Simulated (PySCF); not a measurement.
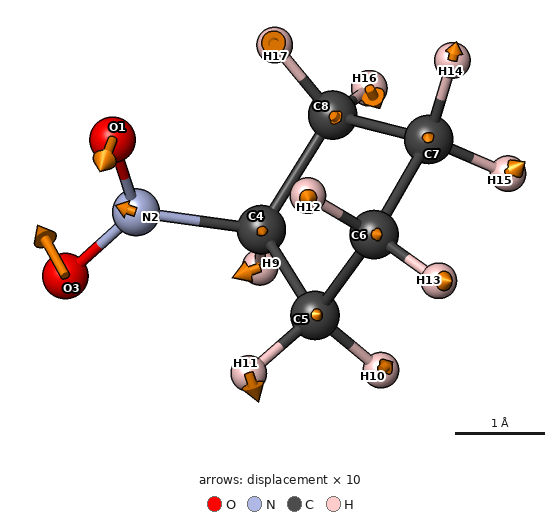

This is a relaxation of C₅H₉NO₂. The starting structure is drawn; orange arrows show the displacements, 10 times their true length. The two geometries are superimposed by the best rigid fit.

Style: ball-and-stick. Shown at a tilt.

The start comes from GFN2-xTB.

Theory: PBE0-D3(BJ)/def2-SVP geometry optimisation, gas phase (PySCF). 

**Atoms of which element are displaced furthest, and by how much?**

Oxygen: up to 0.084 Å, against 0.043 Å for hydrogen.

**Describe the change and its energy.**

O3 moves most after the best rigid fit: 0.084 Å. By element the largest moves are O 0.084 Å, H 0.043 Å, N 0.026 Å, C 0.017 Å. Near-neighbour distances that change, for instance: N2–C4 1.482 → 1.509 Å. Bond angles that change, for instance: N2–C4–H9 105.7° → 103.5°. The energy falls by 0.92 kcal/mol in 5 geometry steps. The run took 60 s on 1 thread of Arm Neoverse V2 (shared host).
